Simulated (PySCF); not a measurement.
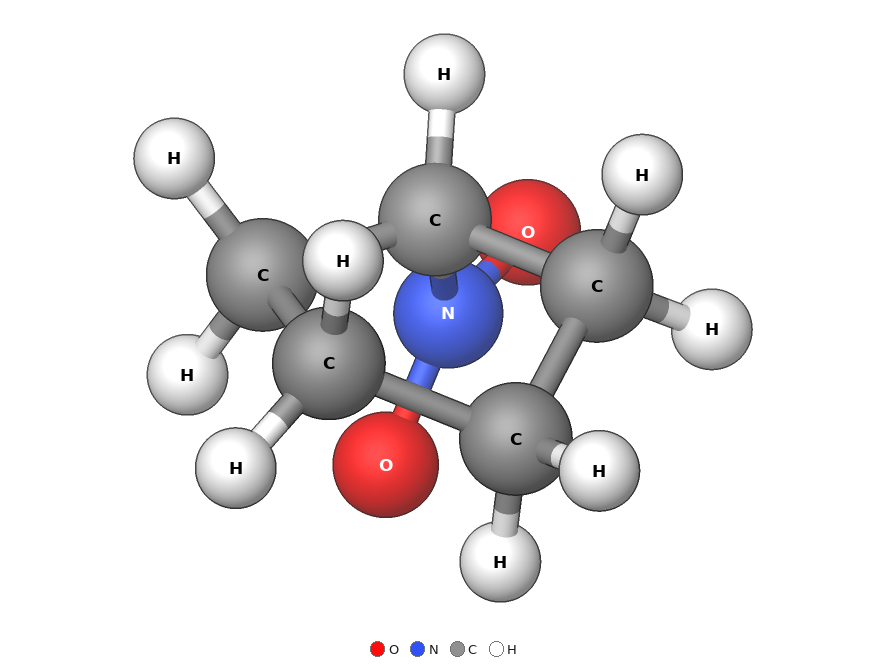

Computed geometry: GFN2-xTB optimisation. No frequency run is at hand to confirm it as a minimum. Properties computed with PBE0/pcSseg-1, gas phase (PySCF 2.14.0).

**What is the HOMO energy (Kohn–Sham orbital)?**

−8.38 eV.

**What is the HOMO–LUMO gap?**

6.79 eV.

**Estimate the dipole moment.**

3.83 D.

Timing: the PBE0/pcSseg-1 NMR shielding run behind this (17 atoms in its input) took 29 s on one thread (processor not recorded).
